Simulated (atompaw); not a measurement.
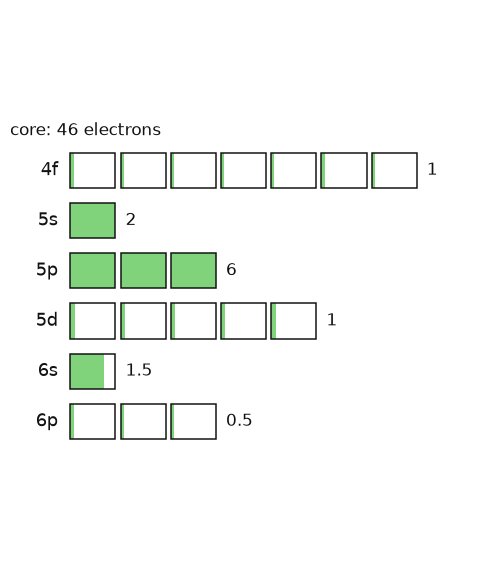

Fig. 1: The valence shells of the reference configuration: a box for each of the 2l + 1 orbitals, shaded by the share of the shell that is filled, with the electron count at the right.

## Ce: pseudopotential generation

System: cerium (Ce, Z = 58), core [Kr] 4d10, reference valence 4f1 5s2 5p6 5d1 6s1.5 6p0.5, valence charge 12.
Method: PAW (atompaw) potential, LDA (PW92), scalar-relativistic, made with atompaw 4.2.0.5.

Input file:
```
Ce 58
LDA-PW scalarrelativistic loggrid 2001 logderivrange -5 5 251
6 6 5 4 0 0
6 0 1.5
6 1 0.5
5 2 1
4 3 1
0 0 0
c
c
c
c
v
v
c
c
c
v
v
c
c
v
v
3
3.00 2.95 2.40 2.60
n
n
y
1.35
n
y
0.2
n
custom rrkj vanderbiltortho gaussian
4 0 vpsmatchnc
2.65
3.00
2.30
3.00
3.00
3.00
1.95
1.95
```

The lines that ask for output files, and the closing END, are left off the end of the input.

Launched with:
```bash
atompaw < Ce.input > Ce.log
```

Output:
```
 Completed calculations for Ce (AE)

 Exchange-correlation type: LDA, Perdew-Wang correlation

 Radial integration grid is logarithmic
 r0 =   1.1590330E-04 h =   6.7223912E-03   n =      2001 rmax =   8.0000000E+01

 Scalar relativistic calculation

 AEatom converged in  37 iterations
   nz     =  58.00
   delta  =       8.028314606327E-17

 All Electron Orbital energies:
  n  l      occupancy      energy
  1  0      2.0000000E+00 -2.9568852E+03
  2  0      2.0000000E+00 -4.7355611E+02
  3  0      2.0000000E+00 -1.0197185E+02
  4  0      2.0000000E+00 -2.0639058E+01
  5  0      2.0000000E+00 -3.0362898E+00
  6  0      1.5000000E+00 -3.1019721E-01
  2  1      6.0000000E+00 -4.2433175E+02
  3  1      6.0000000E+00 -8.6315518E+01
  4  1      6.0000000E+00 -1.5523889E+01
  5  1      6.0000000E+00 -1.7548039E+00
  6  1      5.0000000E-01 -1.2428160E-01
  3  2      1.0000000E+01 -6.4017163E+01
  4  2      1.0000000E+01 -8.1601196E+00
  5  2      1.0000000E+00 -2.6827455E-01
  4  3      1.0000000E+00 -4.5525664E-01

 Total energy
   Total                    :   -17707.68176226668584

 ---
 Completed calculations for Ce (SC)

 Exchange-correlation type: LDA, Perdew-Wang correlation

 Radial integration grid is logarithmic
 r0 =   1.1590330E-04 h =   6.7223912E-03   n =      2001 rmax =   8.0000000E+01

 Scalar relativistic calculation

 SCatom converged in   4 iterations
   nz     =  58.00
   delta  =       5.405319037312E-15

 Valence Electron Orbital energies:
  n  l      occupancy      energy
   5  0      2.0000000E+00 -3.0362898E+00
   6  0      1.5000000E+00 -3.1019721E-01
   5  1      6.0000000E+00 -1.7548039E+00
   6  1      5.0000000E-01 -1.2428160E-01
   5  2      1.0000000E+00 -2.6827455E-01
   4  3      1.0000000E+00 -4.5525664E-01

 Total energy
   Total                    :   -17707.68176226589276
   Valence                  :     -468.27729180084782

 PAW parameters:
       lmax =            3
         rc =    3.0085632617919149
        irc =         1513
   rc_shape =    2.9683829380807984
    rc_vloc =    2.4099696749649926
    rc_core =    2.6124450572380389
   Vloc: VPS match (norm-conservation) with l= 4;e=   0.0000E+00
   Projector type: RRKJ pseudization + Vanderbilt ortho.
   Gaussian compensation charge shape with gausstol =   1.0000E-04

 Number of basis functions     8
 No.   n  nodes  l      Energy         Cp coeff         Occ
  1    5    4    0   -0.3036290E+01 -0.2384622E+01  0.2000000E+01
  2    6    5    0   -0.3101972E+00 -0.2621822E+01  0.1500000E+01
  3    5    3    1   -0.1754804E+01 -0.2859910E+01  0.6000000E+01
  4    6    4    1   -0.1242816E+00 -0.5822281E+01  0.5000000E+00
  5    5    2    2   -0.2682746E+00 -0.7268425E+01  0.1000000E+01
  6  999    3    2    0.1350000E+01 -0.2054982E+00  0.0000000E+00
  7    4    0    3   -0.4552566E+00 -0.3075364E+01  0.1000000E+01
  8  999    1    3    0.2000000E+00 -0.2158583E+01  0.0000000E+00

 Eigenvalues of overlap operator (in the basis of projectors):
    1       -5.82496620E-01
    2       -7.31237560E-02
    3       -4.59354800E-02
    4        4.24664262E+00
    5        1.42994286E+01
    6        1.54749851E+01
    7        1.96218933E+01
    8        6.12688100E+01

The overlap operator has at least one negative eigenvalue!
It might be not positive definite...
Program is stopping.
This probably means that your projectors are too similar
or that your PAW basis is incomplete.
Advice: try to change your input parameters (f.i. : reference energies).
```

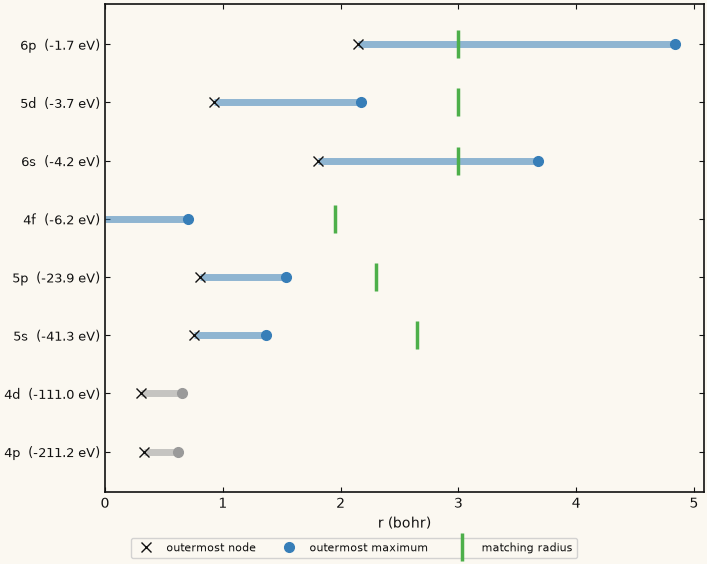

Fig. 2: Outer shells of the all-electron reference atom: each bar runs from the outermost node (or the nucleus) to the outermost maximum of u(r); the tick is the radius chosen for the pseudo-wave. Shells without a tick have no pseudo-wave of their own. Levels, nodes and maxima are from ld1.x, scalar-relativistic.

- Radii against the shells: 5s: 2.65 bohr, outside the maximum; 5p: 2.30 bohr, outside the maximum; 4f: 1.95 bohr, outside the maximum; 6s: 3.00 bohr, between node and maximum; 5d: 3.00 bohr, outside the maximum; 6p: 3.00 bohr, between node and maximum.

Outcome:

| quantity | value |
| --- | --- |
| outcome | ended with an error |
| hardware | 1 CPU thread, shared host |
| wall time | 13 s |

What went wrong:

The generator stopped with the message “atompaw: The overlap operator has at least one negative eigenvalue!”. In words: the overlap operator built from these waves and projectors is not positive definite.
